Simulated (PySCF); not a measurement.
# triplet CH3NO at 6 levels

We compute a comparison of 6 runs (UHF/STO-3G, UHF/3-21G, UB3LYP/6-31G*, U-wB97M-V/def2-TZVP, U-wB97X/def2-TZVP, USCS-MP2/def2-TZVP) of triplet CH3NO. Input form: a Python script.

Program for the calculation: PySCF 2.14.0.

1 further run of the same task is left out (set aside as unsound or not needed).

**1. Starting point**

The species is CH3NO (6 atoms), meant as a triplet with charge 0. SMILES of the parent species: `CN=O`. The coordinates come from a PBE0-D4/def2-TZVP relaxation. That shape belongs to the parent species and isn't relaxed for this state.

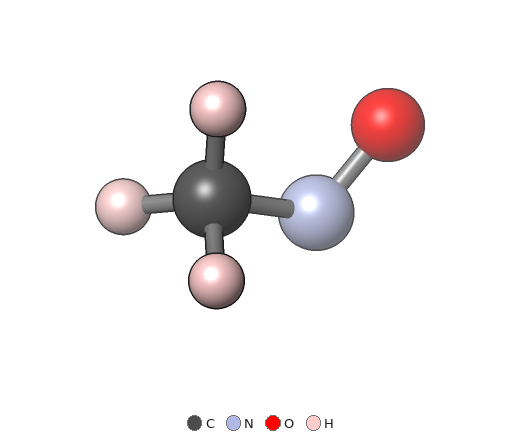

Viewed from a chosen angle; carbon dark grey, nitrogen light blue, oxygen red, hydrogen pink.

**2. The energy at UHF/STO-3G (run 1)**

File run.py:

```python
from pyscf import gto, scf

system = gto.M(
    atom='''
C     -0.327527     0.557583    -0.486604
N     -0.176708    -1.757596     1.034493
O      1.814685    -2.058479     2.047518
H     -0.821710    -0.021600    -2.407832
H     -1.922229     1.649806     0.244549
H      1.433490     1.630323    -0.432161
''',
    unit='bohr',
    max_memory=1860,
    spin=2,
    basis='sto-3g',
    charge=0,
    verbose=4,
)

hf = scf.UHF(system)
hf.conv_tol = 1e-10
hf.kernel()
if not hf.converged:
    hf = hf.newton().run(hf.mo_coeff, hf.mo_occ)

etot = hf.e_tot
print('E = %.10f Eh' % etot)
```

Launch:

```console
$ OMP_NUM_THREADS=1 python run.py
```

Log:

```text
PySCF version 2.14.0

[... 41 lines left out ...]
WARN: HOMO 0.00730640728628684 >= LUMO -0.139837258235586
[... 66 lines left out ...]
converged SCF energy = -166.64892425483  <S^2> = 2.0051454  2S+1 = 3.0034283
E = -166.6489242548 Eh
```

It took 0.82 s on 1 thread of Arm Neoverse V1, shared host; peak memory 0.1 GiB.

**3. A single-point energy at UHF/3-21G (run 2)**

File run.py:

```python
from pyscf import gto

mol = gto.Mole()
mol.atom = '''
C     -0.327527     0.557583    -0.486604
N     -0.176708    -1.757596     1.034493
O      1.814685    -2.058479     2.047518
H     -0.821710    -0.021600    -2.407832
H     -1.922229     1.649806     0.244549
H      1.433490     1.630323    -0.432161
'''
mol.verbose = 3
mol.spin = 2
mol.basis = '3-21g'
mol.charge = 0
mol.unit = 'bohr'
mol.max_memory = 1860
mol.build()

mf = mol.UHF()
mf.conv_tol = 1e-10
mf.kernel()
if not mf.converged:
    mf = mf.newton().run(mf.mo_coeff, mf.mo_occ)

e_tot = mf.e_tot
print('Final energy', e_tot)
```

Launch:

```console
$ OMP_NUM_THREADS=1 python run.py
```

Log:

```text
WARN: HOMO -0.052238825779245 >= LUMO -0.191806570543608

converged SCF energy = -167.85940711416  <S^2> = 2.0149606  2S+1 = 3.0099572
Final energy -167.85940711416
```

Wall time 1.5 s (1 thread of Arm Neoverse V1, shared host); peak memory 0.12 GiB.

Run 3 isn't shown in full; the table further down has it.

**4. A single-point energy at U-wB97M-V/def2-TZVP (run 4)**

File input.py:

```python
from pyscf import gto, dft

mol = gto.M(
    atom='''
C       -0.173320       0.295060      -0.257500
N       -0.093510      -0.930080       0.547430
O        0.960290      -1.089300       1.083500
H       -0.434830      -0.011430      -1.274170
H       -1.017200       0.873040       0.129410
H        0.758570       0.862730      -0.228690
''',
    max_memory=1860,
    basis='def2-tzvp',
    spin=2,
    verbose=4,
)

mf = dft.UKS(mol, xc='wb97m-v')
mf.nlcgrids.level = 1
mf.grids.level = 5
mf.conv_tol = 1e-10
mf.kernel()
if not mf.converged:
    mf = mf.newton().run(mf.mo_coeff, mf.mo_occ)

energy = mf.e_tot
print('E(%s) = %.9f' % ('WB97M-V', energy))
```

Launch:

```console
$ OMP_NUM_THREADS=1 python input.py
```

Log:

```text
PySCF version 2.14.0

[... 65 lines left out ...]
WARN: HOMO -0.110878810309657 >= LUMO -0.227515456174196
[... 58 lines left out ...]
converged SCF energy = -169.766075139905  <S^2> = 2.0065808  2S+1 = 3.004384
E(WB97M-V) = -169.766075140
```

Run time: 2.4 min. Hardware: 1 thread of Arm Neoverse V1, shared host; peak memory 0.65 GiB.

Run 5 isn't shown in full; the table further down has it.

**5. A single-point energy at USCS-MP2/def2-TZVP (run 6)**

File job.py:

```python
from pyscf import gto, scf, mp

mol = gto.M(
    atom='''
C     -0.327527     0.557583    -0.486604
N     -0.176708    -1.757596     1.034493
O      1.814685    -2.058479     2.047518
H     -0.821710    -0.021600    -2.407832
H     -1.922229     1.649806     0.244549
H      1.433490     1.630323    -0.432161
''',
    verbose=3,
    max_memory=1860,
    basis='def2-tzvp',
    charge=0,
    spin=2,
    unit='bohr',
)

myscf = scf.UHF(mol)
myscf.conv_tol = 1e-10
myscf.kernel()
if not myscf.converged:
    myscf = myscf.newton().run(myscf.mo_coeff, myscf.mo_occ)

pt = mp.MP2(myscf, frozen=3).run()
e_final = myscf.e_tot + 1.2 * pt.e_corr_os + pt.e_corr_ss / 3
print('E(%s) = %.9f' % ('SCS-MP2', e_final))
```

Launch:

```console
$ OMP_NUM_THREADS=1 python job.py
```

Log:

```text
WARN: HOMO -0.0676293508867154 >= LUMO -0.204478962395989

converged SCF energy = -168.89243569045  <S^2> = 2.032454  2S+1 = 3.0215586
E(UMP2) = -169.443774306833  E_corr = -0.551338616382897
E(SCS-UMP2) = -169.431826965896  E_corr = -0.539391275446179
E(SCS-MP2) = -169.431826966
```

Run time: 7.5 s. Hardware: 1 thread of Arm Neoverse V1, shared host; peak memory 0.32 GiB.

**6. The series**

```tsv
run	level	integration grid	nlc grid	energy (Eh)	dipole moment (D) of the reference	HOMO energy (eV)	LUMO energy (eV)	wall time
1	UHF/STO-3G	–	–	-166.648924	1.75	-8.01	7.40	0.82 s
2	UHF/3-21G	–	–	-167.859407	2.67	-10.34	3.39	1.5 s
3	UB3LYP/6-31G* (spherical functions)	5	–	-169.758508	2.23	-5.02	-2.86	13 s
4	U-wB97M-V/def2-TZVP	5	1	-169.766075	2.30	-7.96	-0.64	2.4 min
5	U-wB97X/def2-TZVP	5	–	-169.787396	2.34	-8.15	-0.57	54 s
6	USCS-MP2/def2-TZVP	–	–	-169.431827	2.38	-10.56	2.36	7.5 s
```

**7. Outcome**

| quantity | value |
| --- | --- |
| run 6: total energy | -169.43183 Eh |
| run 6: dipole moment (Hartree–Fock density) | 2.38 D |
| run 6: HOMO energy (Hartree–Fock orbitals) (highest over α and β) | -10.56 eV |
| run 6: LUMO energy (Hartree–Fock orbitals) (lowest over α and β) | 2.36 eV |
| run 6: correlation energy (3 core orbitals frozen) | -539.4 mEh |
| run 6: ⟨S²⟩ of the reference determinant | 2.032 |

What this shows: Over runs 1, 2, 3, 4, 5 the dipole moment (its size) runs from 1.75 D (UHF/STO-3G) to 2.67 D (UHF/3-21G). Totals of different functionals can't be ranked against each other. In run 1 the basis is minimal, so the values are rough. All runs together took 3.7 min, the longest 2.4 min.
